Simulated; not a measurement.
System: Tl₂SiI₂, space group P6/mmm (No. 191), 5 atoms in the cell.

```yaml
crystal:
  lattice:
    - [5.84637, 0.00000, 0.00000]
    - [-2.92318, 5.06310, 0.00000]
    - [0.00000, 0.00000, 6.69737]
  atoms:
    - { symbol: Tl, position: [0.33333, 0.66667, 0.50000] }
    - { symbol: Tl, position: [0.66667, 0.33333, 0.50000] }
    - { symbol: Si, position: [0.00000, 0.00000, 0.00000] }
    - { symbol: I, position: [0.33333, 0.66667, 0.00000] }
    - { symbol: I, position: [0.66667, 0.33333, 0.00000] }
```

DFT PBE, scalar-relativistic, plane waves, PAW, no spin polarisation, 6×6×6 k mesh, Gaussian smearing of 0.1 eV.

What does the calculation give for the electronic structure? The path is Γ–M–K–Γ–A–L–H–A|L–M|H–K.

A metal: 2 bands cross the Fermi level along this path. The last band that the electron count would fill rises to 0.48 eV above the Fermi level at Γ, leaving holes there, and the next band dips to 0.35 eV below it at L, holding electrons: an overlap of 0.84 eV. At Γ the nearest levels lie 2.53 eV below and 0.48 eV above the Fermi level.

The structure is an invented one, so it need not be a known or stable phase. Spin-orbit coupling is left out, which matters for Tl.

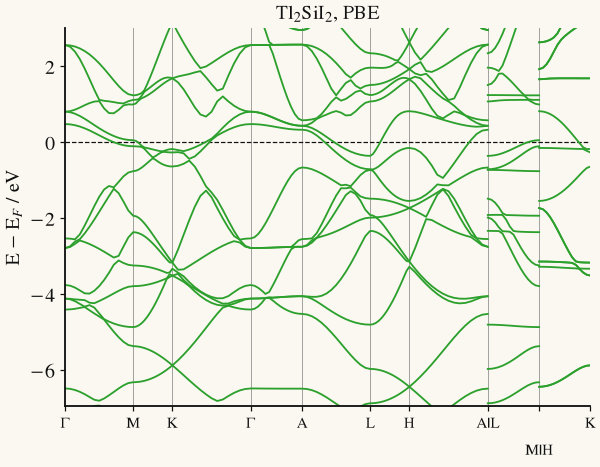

Band structure. Energies are counted from the Fermi level.

Timing: the PBE single point behind this (5 atoms in its input) took 80 s of wall time on one thread of Arm Neoverse V1, with a peak memory of 0.81 GiB. Command: `dft run input.yaml --threads 1 --pin off --max-ram 2560MiB --backend cpu --events-out ev --progress --plain --runs-dir out`. The host was shared with other jobs. The program was a development build.
